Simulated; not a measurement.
# C₆H₁₈Br₂P₂Pd (triplet): what the fields show

```yaml
atoms:
  - { symbol: Pd, position_ang: [0.0007, 0.0001, -0.0366] }
  - { symbol: Br, position_ang: [2.1178, 0.0032, 1.4223] }
  - { symbol: P, position_ang: [0.0022, 2.3682, -0.1351] }
  - { symbol: C, position_ang: [-0.0432, 3.0756, 1.5588] }
  - { symbol: C, position_ang: [1.4824, 3.1553, -0.8988] }
  - { symbol: C, position_ang: [-1.4361, 3.1547, -0.9762] }
  - { symbol: H, position_ang: [-0.0445, 4.1845, 1.5370] }
  - { symbol: H, position_ang: [0.8413, 2.7012, 2.1118] }
  - { symbol: H, position_ang: [-0.9544, 2.6981, 2.0640] }
  - { symbol: H, position_ang: [2.3803, 2.7531, -0.3878] }
  - { symbol: H, position_ang: [1.5379, 2.8833, -1.9717] }
  - { symbol: H, position_ang: [1.4564, 4.2601, -0.7981] }
  - { symbol: H, position_ang: [-1.4346, 2.8819, -2.0503] }
  - { symbol: H, position_ang: [-2.3601, 2.7532, -0.5136] }
  - { symbol: H, position_ang: [-1.4162, 4.2596, -0.8756] }
  - { symbol: Br, position_ang: [-2.1743, -0.0054, 1.3343] }
  - { symbol: P, position_ang: [0.0034, -2.3678, -0.1378] }
  - { symbol: C, position_ang: [-1.4438, -3.1541, -0.9631] }
  - { symbol: C, position_ang: [1.4752, -3.1534, -0.9197] }
  - { symbol: C, position_ang: [-0.0213, -3.0776, 1.5555] }
  - { symbol: H, position_ang: [-1.4219, -4.2590, -0.8629] }
  - { symbol: H, position_ang: [-1.4549, -2.8807, -2.0371] }
  - { symbol: H, position_ang: [-2.3621, -2.7526, -0.4891] }
  - { symbol: H, position_ang: [1.5182, -2.8794, -1.9926] }
  - { symbol: H, position_ang: [2.3793, -2.7525, -0.4188] }
  - { symbol: H, position_ang: [1.4512, -4.2584, -0.8213] }
  - { symbol: H, position_ang: [0.8681, -2.7007, 2.0985] }
  - { symbol: H, position_ang: [-0.9280, -2.7039, 2.0719] }
  - { symbol: H, position_ang: [-0.0190, -4.1864, 1.5323] }
```

Geometry: PBE-D4/def2-SVP; core potentials replace the inner electrons of Pd.

Level of theory: UKS PBE0-D4/def2-SVP.

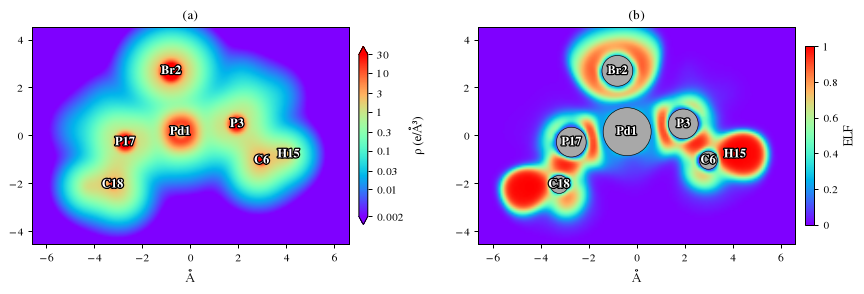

Figure 1. (a) electron density; (b) electron localisation function on the plane of atoms Br2, Pd1 and P17. Grey discs cover the atomic cores in the ELF map.

### Interpret the plot.

The plane passes through Pd, Br, P, C and H nuclei.
C–P (1.84 Å): the density is about 1.1 e/Å³ at the midpoint; the ELF peaks at about 0.95 between the atoms, as expected for a covalent bond.
P–Pd (2.37 Å): ρ at the midpoint is about 0.59 e/Å³; the ELF peaks at about 0.90 in the valence shell of P, 0.8 Å from its nucleus, and is about 0.45 at the midpoint.
Pd–Br (2.57 Å): ρ is about 0.41 e/Å³ halfway; the ELF peaks at about 0.70 in the valence shell of Br, 1.0 Å from its nucleus, and is about 0.30 at the midpoint.
C–H (1.11 Å): ρ at the midpoint is about 1.9 e/Å³; the ELF climbs to about 1 towards the hydrogen, as it does in any bond to H (a covalent bond by its length).

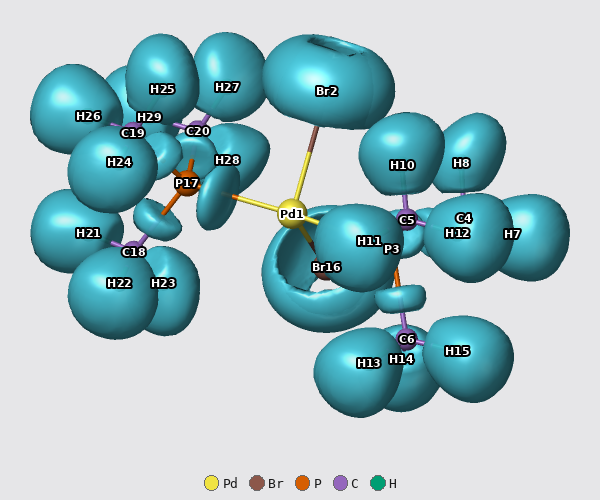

Figure 2. Isosurface of the electron localisation function at 0.8 (cyan), seen at a tilt. Only the valence region is drawn (cores and ρ < 0.01 e/Å³ removed).

### Identify the bonds, lone pairs and shells in this picture.

The surface consists of six regions between bonded C–P atoms (shared pairs), 18 regions around hydrogen nuclei, two lobes of the valence shell of P pointing towards Pd (polar bonds) and two rings or bowls of non-bonding electrons around Br.

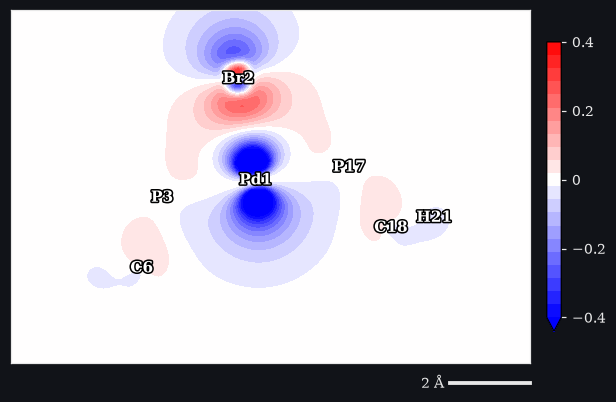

Figure 3. The LUMO (β) on the plane of atoms Br2, Pd1 and P3 (values in Å⁻³ᐟ²; the overall sign is arbitrary).

### What is the character of this orbital?

It lies mainly on Pd1 (about 60 %), Br2 (about 20 %) and Br16 (about 20 %). Its energy is −3.68 eV.

Cost: the PBE0-D4/def2-SVP single point behind this (29 atoms in its input) needed 48 s on 6 threads of Intel Xeon at 2.5 GHz. The command was `dft run in.yaml --threads 6 --pin off --events-out ev --progress --plain --max-ram 7833MiB`. The host was shared, and the program was a development build.
